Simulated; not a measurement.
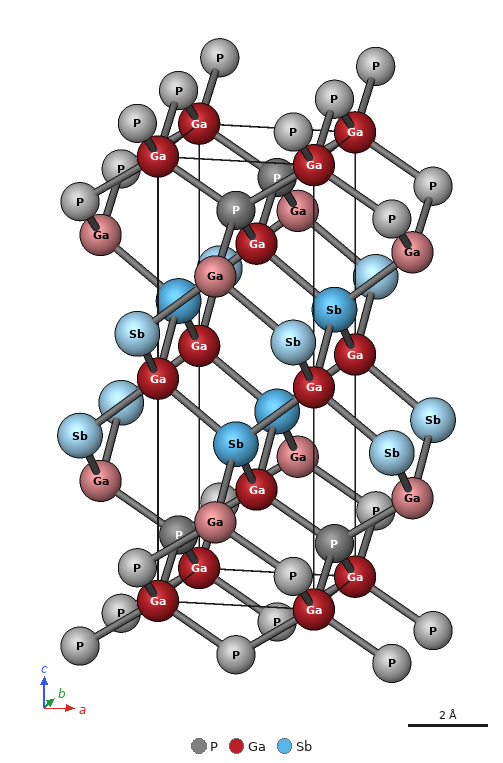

Drawn in the ball-and-stick manner and seen slightly off an axis. Atoms at the boundary of the conventional unit cell (the box) are drawn once for each face, edge or corner they touch. Periodic images bonded to atoms of the box are shown as well, in fainter colours.

Ga2SbP, space group P-4m2 (No. 115), a = 4.10 Å, b = 4.10 Å, c = 11.56 Å, α = 90.00°, β = 90.00°, γ = 90.00°.

Setup: difference of finished runs, DFT, PBE, plane waves, PAW; an energy cutoff of 420 eV.

**Is it conducting or gapped at this level?**

A semiconductor at this level, with a gap of 0.31 eV.

It goes back to a structure type filled with these elements by a generator (whether the compound takes this form wasn't checked). Earlier steps of the study may have refined or changed the cell and positions. It went into a calculation with the program.
